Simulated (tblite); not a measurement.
# Molecular dynamics, with input and output: C₅H₄F₂

- system: C₅H₄F₂
- method: GFN2-xTB Langevin dynamics, gas phase (tblite 0.8.0)

It belongs to a series of runs on one base structure; here: constitutional isomer.

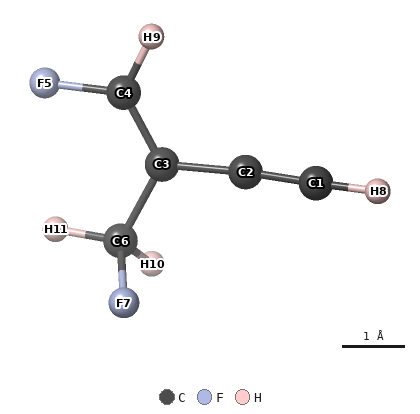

Figure 1. The starting structure (ball-and-stick view, seen at a tilt; atoms are numbered from 1 in the order of the input).

### Input
```
{"job": {"kind": "md", "xc": "GFN2-xTB", "basis": "xTB", "temperature": 600, "steps": 2000, "every": 50}, "charge": 0, "multiplicity": 1}
C      2.341288    -0.774248    -0.018415
C      1.255639    -0.265301    -0.071816
C     -0.060527     0.249478    -0.126398
C     -0.267957     1.563091    -0.194153
F     -1.498709     2.088951    -0.253134
C     -1.184966    -0.754054    -0.103215
F     -1.119617    -1.532200     1.026842
H      3.301262    -1.194289     0.029189
H      0.508259     2.313096    -0.222781
H     -1.111267    -1.438230    -0.957590
H     -2.157981    -0.253623    -0.094574
```

The first line tells a small driver script what to run in tblite; the rest is the geometry in Å.

Hardware: 1 CPU thread, shared host.

Command:
```bash
OMP_NUM_THREADS=1 python <driver script> task.json out
```

### What the program printed
```
t/fs     T/K      E/eV
    0.0   526.4   -601.53978
   25.0   337.2   -601.07325
   50.0   287.6   -600.62650
   75.0   309.5   -600.92857
  100.0   497.7   -600.92104
  125.0   566.6   -600.89375
  150.0   296.4   -600.71309
  175.0   604.7   -601.11273
  200.0   695.0   -600.93063
  225.0   685.9   -601.12111
  250.0   542.3   -600.97861
  275.0   697.7   -600.88415
  300.0   827.1   -601.00431
  325.0   753.0   -600.50679
  350.0   950.1   -600.67949
  375.0   753.9   -600.35053
  400.0  1116.8   -600.78499
  425.0   953.3   -600.48868
  450.0   915.7   -600.44383
  475.0   790.6   -600.55644
  500.0   411.5   -600.14297
  525.0   869.0   -600.79916
  550.0   624.1   -600.54353
  575.0   696.1   -600.70506
  600.0   586.9   -600.35743
  625.0   855.9   -600.69023
  650.0   739.4   -600.58233
  675.0   816.4   -600.36121
  700.0   597.8   -600.18333
  725.0   783.1   -600.75619
  750.0   811.7   -600.90797
  775.0   750.9   -600.68253
  800.0   742.8   -600.60677
  825.0   628.0   -600.06028
  850.0  1051.4   -600.30084
  875.0  1106.7   -600.18592
  900.0  1321.0   -600.28078
  925.0   904.5   -600.31935
  950.0   441.1   -599.83687
  975.0   866.2   -600.68894
 1000.0   840.5   -600.53016
```

### Trajectory as extended XYZ (Å, eV, eV/Å), 19 of the 41 frames kept, from step=0 to step=40
```
11
Properties=species:S:1:pos:R:3:forces:R:3 step=0 time_fs=0.0 energy=-601.53978 temperature=526.4
C     2.3413   -0.7742   -0.0184    0.0032   0.0002   0.0017
C     1.2556   -0.2653   -0.0718   -0.0053   0.0013   0.0046
C    -0.0605    0.2495   -0.1264   -0.0034  -0.0026  -0.0079
C    -0.2680    1.5631   -0.1942    0.0017  -0.0048   0.0021
F    -1.4987    2.0890   -0.2531    0.0058   0.0016  -0.0061
C    -1.1850   -0.7541   -0.1032   -0.0016   0.0004   0.0022
F    -1.1196   -1.5322    1.0268    0.0028  -0.0062   0.0002
H     3.3013   -1.1943    0.0292    0.0026  -0.0008  -0.0011
H     0.5083    2.3131   -0.2228   -0.0061   0.0000   0.0000
H    -1.1113   -1.4382   -0.9576    0.0007   0.0094  -0.0006
H    -2.1580   -0.2536   -0.0946   -0.0003   0.0014   0.0048
11
Properties=species:S:1:pos:R:3:forces:R:3 step=2 time_fs=50.0 energy=-600.62650 temperature=287.6
C     2.3798   -0.8502   -0.0039   -0.7017   0.3461  -0.0170
C     1.3402   -0.2090   -0.0831    0.2985  -1.5815   0.4443
C    -0.0580    0.2174   -0.0685    2.0676   1.1716   0.1513
C    -0.2382    1.5429   -0.0788    0.6330   2.1619  -1.9575
F    -1.4164    2.1734   -0.2531   -1.2512  -0.7293   0.5607
C    -1.2117   -0.7199   -0.1042   -1.6129   2.1552   0.4080
F    -1.2692   -1.6127    0.9273   -0.0908   0.1507  -0.5473
H     3.3306   -1.4001    0.0694   -1.3502   1.0343  -0.1935
H     0.3895    2.4297   -0.4428    0.5962  -1.9209   1.1505
H    -1.1972   -1.1432   -1.0804    0.0221  -1.2982  -0.6166
H    -2.1743   -0.0145   -0.1343    1.3894  -1.4900   0.6171
11
Properties=species:S:1:pos:R:3:forces:R:3 step=4 time_fs=100.0 energy=-600.92104 temperature=497.7
C     2.2370   -0.9896    0.0882    0.3057  -0.6596   0.5129
C     1.1737   -0.4087    0.0952    0.2892  -0.0130   0.0209
C    -0.1011    0.2774    0.0164    3.0511   1.2548  -0.7002
C    -0.1453    1.6042   -0.1222    0.2847   0.3473  -0.3115
F    -1.3507    2.1322   -0.2778   -1.4121   0.6176  -0.1237
C    -1.2689   -0.5789   -0.1929    2.0273  -1.4738  -0.3748
F    -1.1400   -1.5197    0.8030   -0.9430  -0.6913  -0.3487
H     3.1396   -1.6256    0.2410   -1.5771   1.2660  -0.4084
H     0.5363    2.4522   -0.2752    0.4114  -1.0521   0.5462
H    -1.0969   -1.0117   -1.2215   -0.5286  -0.3091   0.8949
H    -2.1649   -0.0642   -0.1352   -1.9086   0.7131   0.2924
11
Properties=species:S:1:pos:R:3:forces:R:3 step=7 time_fs=175.0 energy=-601.11273 temperature=604.7
C     2.0940   -1.2197    0.1183   -2.5372   1.6653  -0.5238
C     1.0658   -0.5914   -0.0655    1.8204  -0.6980   0.1306
C    -0.1047    0.1935   -0.1828    0.5533   0.6391   0.2598
C     0.0551    1.5311   -0.1713   -1.7904   0.0259  -0.9045
F    -1.0341    2.4020   -0.2251    1.1442  -1.1135   0.1209
C    -1.3935   -0.5498   -0.1264   -0.5841  -0.0297  -0.6176
F    -1.3307   -1.4310    0.9443   -0.6106   0.4432  -0.4347
H     3.0408   -1.5931    0.1840    1.0118  -0.7560   0.1668
H     0.9459    2.0272   -0.4792    0.4662   0.2697   0.4280
H    -1.4842   -1.2115   -1.0792   -0.1490   1.0282   1.3531
H    -2.2285    0.2308   -0.0204    0.6754  -1.4744   0.0214
11
Properties=species:S:1:pos:R:3:forces:R:3 step=9 time_fs=225.0 energy=-601.12111 temperature=685.9
C     1.9300   -1.5089   -0.2981   -1.0879   1.0907  -0.2324
C     1.0832   -0.6459   -0.3493   -0.7043   0.3306   0.3842
C    -0.0817    0.2309   -0.1841    0.5777  -0.4542   0.0479
C     0.0723    1.5762   -0.1551    2.3373  -1.8043  -1.1992
F    -0.8390    2.4961   -0.0101   -0.8833   0.4248   0.1951
C    -1.4089   -0.5152    0.0006   -0.5590   1.7248   1.3454
F    -1.4317   -1.3556    1.0833    0.6779  -0.6226   0.1252
H     2.6864   -2.2116   -0.4073    0.3546  -0.2673   0.0262
H     1.0812    1.9797   -0.4865   -1.2067  -0.2260   0.7259
H    -1.6828   -1.1306   -0.8609   -0.0734   0.3728  -0.0276
H    -2.1798    0.2422    0.3904    0.5673  -0.5692  -1.3907
11
Properties=species:S:1:pos:R:3:forces:R:3 step=11 time_fs=275.0 energy=-600.88415 temperature=697.7
C     1.8148   -1.5241   -0.7461    0.3455  -0.3854  -0.2810
C     0.9848   -0.8354   -0.2581   -1.2370   2.1062   0.0904
C     0.0323    0.2019   -0.0803   -1.4589  -2.3311  -0.0936
C     0.2299    1.4772   -0.0269    0.4102   2.3082  -0.2083
F    -0.7927    2.3335    0.1759    0.3778  -0.0537  -0.2472
C    -1.3774   -0.3080   -0.1053   -1.1385  -1.1723   2.7452
F    -1.5254   -1.1196    1.1038   -0.0100   0.6056  -1.1787
H     2.3618   -2.2086   -1.2523    1.1698  -1.2388  -0.4345
H     1.1530    1.9352   -0.3167    0.3604   0.4919   0.4865
H    -1.5162   -1.0206   -0.8923   -0.0567  -0.3865  -0.6371
H    -2.2839    0.3476   -0.0168    1.2374   0.0559  -0.2417
11
Properties=species:S:1:pos:R:3:forces:R:3 step=13 time_fs=325.0 energy=-600.50679 temperature=753.0
C     1.6290   -1.7984   -0.8353    0.0313   0.5945  -0.0571
C     1.0460   -0.7532   -0.6801    1.6855  -2.2024  -0.1836
C     0.0862    0.0566   -0.2519   -3.7519   6.3766   2.2724
C     0.2950    1.4135    0.1714    1.7109  -2.7859  -1.6832
F    -0.6531    2.3367    0.3690    0.3946  -0.7161   0.1447
C    -1.3967   -0.3448   -0.1168    1.4883  -1.6667   1.5062
F    -1.6601   -0.8229    1.1812    0.6836  -0.1944   0.3985
H     2.3913   -2.4475   -1.0519    0.6832  -0.8812  -0.3503
H     1.3693    1.8186    0.1783   -1.7647  -0.3821   0.0737
H    -1.7757   -1.1802   -0.6611    0.1699  -0.3557  -1.2477
H    -2.0268    0.4654   -0.0783   -1.3307   2.2134  -0.8736
11
Properties=species:S:1:pos:R:3:forces:R:3 step=16 time_fs=400.0 energy=-600.78499 temperature=1116.8
C     1.5352   -1.6802   -1.3300    2.5493  -3.0840  -1.3481
C     0.8828   -0.7706   -0.9640   -2.5493   2.9825   1.8343
C    -0.0424    0.1671   -0.3112    0.2465  -1.9622  -0.8239
C     0.3491    1.3206    0.1769   -1.0715   2.0945   0.1267
F    -0.5501    2.1974    0.7544    0.3895  -0.9746  -0.1860
C    -1.4309   -0.3669    0.0256   -1.4377   1.3289  -2.1536
F    -1.5021   -0.7461    1.2567    0.4953  -1.2355   4.1593
H     2.2235   -2.4657   -1.6855   -1.1114   1.2383   0.4455
H     1.1994    1.9241   -0.0248    0.9736  -0.2826  -0.0788
H    -1.7304   -1.3027   -0.4919    0.1971   0.7852  -0.8126
H    -2.2673    0.4544    0.0543    1.3186  -0.8904  -1.1629
11
Properties=species:S:1:pos:R:3:forces:R:3 step=18 time_fs=450.0 energy=-600.44383 temperature=915.7
C     1.4932   -1.3301   -1.8200    1.0366  -0.4240  -0.7957
C     0.8762   -0.7264   -0.9747   -1.4808  -0.3092  -0.9838
C    -0.1881    0.0014   -0.3242    4.3748   3.4014  -0.4719
C     0.2056    1.3176   -0.1096    0.7599  -0.9029  -0.1391
F    -0.3950    2.0514    0.8693    0.4399  -0.1545  -1.4679
C    -1.4176   -0.4315    0.1824   -3.5109  -0.3764   2.9827
F    -1.4395   -0.7183    1.6063    0.5243   0.1856  -0.8024
H     2.2038   -1.7938   -2.5357   -1.0802   0.6720   1.4117
H     1.1276    1.7802   -0.6652   -1.7869  -0.6599   1.5068
H    -1.8295   -1.3248   -0.1913   -0.1506  -1.3826  -0.9327
H    -2.2588    0.3145    0.1516    0.8739  -0.0496  -0.3076
11
Properties=species:S:1:pos:R:3:forces:R:3 step=20 time_fs=500.0 energy=-600.14297 temperature=411.5
C     1.5534   -0.9710   -1.9313   -0.1523   0.9332  -0.7564
C     0.6472   -0.6363   -1.1726    1.9727  -1.1419  -1.3439
C    -0.2438   -0.0381   -0.2007    1.4469  -4.2061  -0.7114
C     0.2159    1.1495   -0.0188    1.9727   2.6775   0.6806
F    -0.3674    2.1628    0.5781   -0.5537   0.6651   0.8805
C    -1.2478   -0.9215    0.4695    0.1632   0.0029  -0.4576
F    -1.4978   -0.6031    1.7433    0.0175   0.6382   1.3048
H     2.3212   -1.0115   -2.8123   -2.0773  -0.2566   2.3964
H     1.2769    1.3675   -0.2647   -0.9799   0.3722  -0.4804
H    -1.1743   -2.0147    0.4778    0.9418   0.1394  -0.4682
H    -2.0817   -0.6722   -0.0907   -2.7515   0.1760  -1.0442
11
Properties=species:S:1:pos:R:3:forces:R:3 step=22 time_fs=550.0 energy=-600.54353 temperature=624.1
C     1.4018   -1.0523   -2.0808    2.0082  -1.3883  -2.2573
C     0.6990   -0.7188   -1.1823   -0.3449   0.2633   0.6746
C     0.0571   -0.0481   -0.1406   -2.3080   1.4198  -0.2939
C    -0.0239    1.3200   -0.2708    1.2547  -2.8300   1.1142
F    -0.3567    1.9865    0.7964   -1.2581   1.3467   1.1473
C    -1.0491   -0.9015    0.5707    2.7279  -0.4765   0.1166
F    -1.6128   -0.4313    1.6950   -0.4812   0.9995   0.1692
H     2.0580   -1.5013   -2.8411   -1.0699   0.6609   1.0503
H     0.6454    1.8858   -0.8543    0.5276   0.4218  -0.9707
H    -0.4794   -1.7966    1.0062   -0.9655   0.3095  -1.3327
H    -1.7875   -0.9916   -0.2386   -0.0908  -0.7266   0.5825
11
Properties=species:S:1:pos:R:3:forces:R:3 step=24 time_fs=600.0 energy=-600.35743 temperature=586.9
C     1.1573   -1.5060   -2.0280    1.7707  -2.5690  -2.2375
C     0.7335   -0.6889   -1.2953   -0.2117   1.6642   0.8216
C    -0.0123    0.0260   -0.3929   -0.9529   0.4661   2.2889
C     0.1220    1.2612    0.0685    0.0919   2.9218   0.6523
F    -0.7575    2.0031    0.9108    1.4587  -1.6722  -1.3482
C    -0.7410   -0.9265    0.5643   -1.6795   1.4396  -1.4832
F    -1.3644   -0.1404    1.4997   -0.1267  -1.0692   0.3406
H     1.7115   -2.1975   -2.6214   -0.4012   0.4355   0.1785
H     0.9658    1.9446   -0.1010   -0.5339  -0.2651  -0.6568
H     0.1194   -1.4076    0.9972   -0.4095  -1.0758   0.4776
H    -1.5624   -1.4453   -0.0134    0.9940  -0.2760   0.9664
11
Properties=species:S:1:pos:R:3:forces:R:3 step=27 time_fs=675.0 energy=-600.36121 temperature=816.4
C     1.4382   -1.4770   -1.7920   -0.3871   0.2557   0.4393
C     0.7343   -0.9271   -1.0081   -2.4699   2.8701   2.2205
C    -0.1482    0.0260   -0.1399    3.3467  -2.4970  -3.7226
C     0.1227    1.2844   -0.3160    1.0517   0.5111  -0.5052
F    -0.4725    2.2149    0.3844   -0.3414   1.2542   0.3769
C    -0.9016   -0.8144    0.7015   -1.5777  -1.1475   1.3625
F    -1.6334   -0.2793    1.6976    0.1622   1.3733   1.7713
H     1.9812   -2.2440   -2.1547    1.1808  -1.2123  -1.1295
H     0.9598    1.5626   -0.9726   -0.6953   0.4149   0.2826
H    -0.2212   -1.5580    1.0588    0.6218  -0.6242   1.0634
H    -1.7087   -1.3577    0.3042   -0.8918  -1.1983  -2.1591
11
Properties=species:S:1:pos:R:3:forces:R:3 step=29 time_fs=725.0 energy=-600.75619 temperature=783.1
C     1.6747   -1.3617   -1.6258   -1.0241  -0.2603   0.8113
C     0.8579   -0.9484   -0.8164    0.9598  -0.0843  -1.1515
C    -0.0633   -0.1386   -0.0442    1.3996   1.3215  -1.5968
C     0.0184    1.1747   -0.3456    2.7364  -1.4615  -1.4514
F    -0.5494    2.2702    0.0417   -1.1212   0.6109   0.8448
C    -0.9098   -0.8976    0.8054   -2.9353  -1.5088   3.1264
F    -1.7723   -0.1636    1.6857    0.8070  -0.0696  -0.9769
H     2.2654   -1.9726   -2.2952   -0.4671   0.7172   0.7309
H     0.9062    1.4096   -1.0261   -1.2291  -0.0602   0.6297
H    -0.4408   -1.5822    1.5347    0.8515   0.3770  -0.1605
H    -1.6209   -1.6129    0.3568    0.0223   0.4181  -0.8061
11
Properties=species:S:1:pos:R:3:forces:R:3 step=31 time_fs=775.0 energy=-600.68253 temperature=750.9
C     1.6605   -1.7498   -1.3764   -1.4059   0.6537   0.5897
C     0.8378   -0.9605   -0.9273    1.8280  -1.2642  -0.0351
C     0.0966   -0.0554   -0.1353   -1.0123  -0.2925   1.2722
C     0.0053    1.2419   -0.4932   -0.0908  -0.7128   0.9715
F    -0.7719    2.1520    0.0849   -0.6417  -0.0277   0.8626
C    -0.6965   -0.7282    1.1654    1.5162  -0.1091  -2.3279
F    -1.7836   -0.0311    1.3926   -2.3415   1.0394  -0.1136
H     2.1934   -2.5740   -1.7999   -0.2835   0.6899   0.0896
H     0.6276    1.8379   -1.1106    0.6956  -0.4945  -1.1842
H    -0.1949   -0.5823    2.1242    1.0904  -0.5778  -0.3499
H    -1.0091   -1.7985    0.9339    0.6455   1.0957   0.2251
11
Properties=species:S:1:pos:R:3:forces:R:3 step=33 time_fs=825.0 energy=-600.06028 temperature=628.0
C     1.3125   -2.0639   -1.1252    1.3116  -1.8347   0.5232
C     0.9999   -0.9425   -0.8024    0.1645  -2.3963  -0.7617
C     0.1310   -0.0983   -0.1935   -0.1016   4.3269  -0.9017
C    -0.1378    1.1427   -0.6372    0.0362   2.0238   1.2348
F    -0.6594    2.0598    0.3297    0.6188  -1.3011  -2.1440
C    -0.4332   -0.3817    1.0875   -3.6671  -0.1167   2.3512
F    -1.8527    0.0931    1.0716    1.2808  -0.8730  -0.2463
H     1.8305   -3.0366   -1.0909   -0.5448   1.4969  -0.6883
H     0.1268    1.6457   -1.5709   -0.2316  -0.2985   0.5027
H    -0.1883    0.2358    2.0029    0.7336  -1.1788  -0.8898
H    -0.5988   -1.4669    1.1115    0.3996   0.1515   1.0199
11
Properties=species:S:1:pos:R:3:forces:R:3 step=36 time_fs=900.0 energy=-600.28078 temperature=1321.0
C     0.8954   -2.3201   -0.8337   -1.1699   3.8214   1.0413
C     0.5331   -1.1882   -0.5170    0.7887  -1.5842  -0.4902
C     0.1252    0.0703    0.0371    0.1207  -2.3194  -1.2280
C     0.3942    1.1896   -0.6342    1.5407  -3.5953  -2.6345
F    -0.0321    2.2541   -0.1406   -1.0988   4.4640   1.0865
C    -0.7058   -0.0085    1.3033    0.7008  -1.3538  -1.3882
F    -2.0988   -0.1937    0.8966    2.1939   0.6281   1.2094
H     1.2939   -2.9650   -1.5057    0.4954  -1.5442  -0.6504
H     0.9198    1.2289   -1.6711   -0.8035   0.0990   1.9406
H    -0.3661    0.9600    1.7002   -1.5088  -0.4698   1.1687
H    -0.3059   -0.9965    1.7816   -1.2592   1.8543  -0.0551
11
Properties=species:S:1:pos:R:3:forces:R:3 step=38 time_fs=950.0 energy=-599.83687 temperature=441.1
C     0.4437   -2.3578   -0.7871    0.7464  -2.8022  -1.5120
C     0.2160   -1.3478   -0.2613    0.2754   5.0433   1.1058
C     0.1151    0.0317    0.1252   -0.3226  -0.9286  -1.8814
C     0.6403    0.9633   -0.6712   -3.6713   3.2242   4.2153
F     0.3356    2.4581   -0.4683    0.7598  -3.6651  -0.1168
C    -0.7986    0.0853    1.3018    2.8159  -1.5807   0.0358
F    -2.0502   -0.1445    0.9788   -1.8540   0.3732  -0.1834
H     0.7605   -3.1754   -1.2840    0.1852  -1.8902  -0.6541
H     1.2444    0.8728   -1.4354    2.6307  -0.3960  -3.3928
H    -0.4793    1.0126    1.6701   -0.9589   1.4840   1.7624
H    -0.4236   -0.8446    1.8350   -0.6064   1.1382   0.6214
11
Properties=species:S:1:pos:R:3:forces:R:3 step=40 time_fs=1000.0 energy=-600.53016 temperature=840.5
C     0.3905   -2.4182   -1.1060   -0.3796   2.9918   1.2995
C     0.1388   -1.3826   -0.4785    0.3831  -1.2738  -1.4894
C    -0.0471   -0.0169   -0.0149   -0.2129  -0.6733   1.2347
C     0.5745    0.9280   -0.7280    0.7091  -1.8669  -2.4927
F     0.5866    2.1829   -0.3852    0.0400   1.3379   0.2397
C    -0.7556    0.3688    1.4131    1.2310  -0.8445  -3.0969
F    -2.1027    0.0110    1.3271    1.4885   0.0905   0.7209
H     0.7668   -3.1356   -1.7885   -0.3662  -0.1157   0.5724
H     1.1189    0.7340   -1.8046   -1.2453   0.3899   2.6629
H    -0.6625    1.4506    1.4731   -0.3508   0.0817   0.2313
H    -0.0733   -0.1176    2.1409   -1.2969  -0.1177   0.1177
```

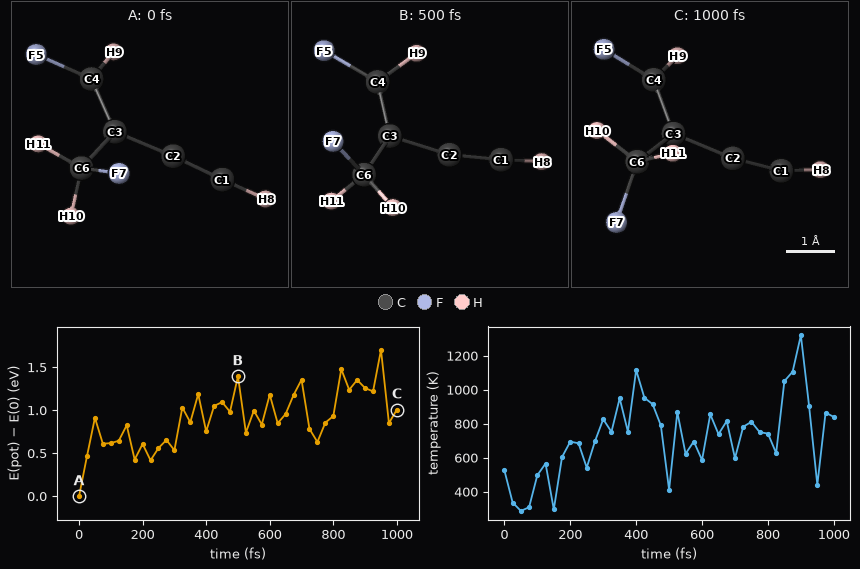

Figure 2. Frames of the molecular dynamics (ball-and-stick, seen at a tilt) above the curves, on which the letters mark them. The trajectory kept here has 41 frames over 1000 fs. The temperature starts at 526 K, ranges from 288 to 1321 K and averages 783 K over the second half. The potential energy ends 1.010 eV above its first value. After an unweighted best fit of the last frame on the first, the root-mean-square displacement is 1.03 Å, and F7 has moved furthest (1.95 Å).

### Results in brief

- outcome: finished
- mean temperature over the second half: 783 K
- trajectory: 41 frames kept, 1000 fs
- wall time: 23 s
- peak memory: 0.19 GiB
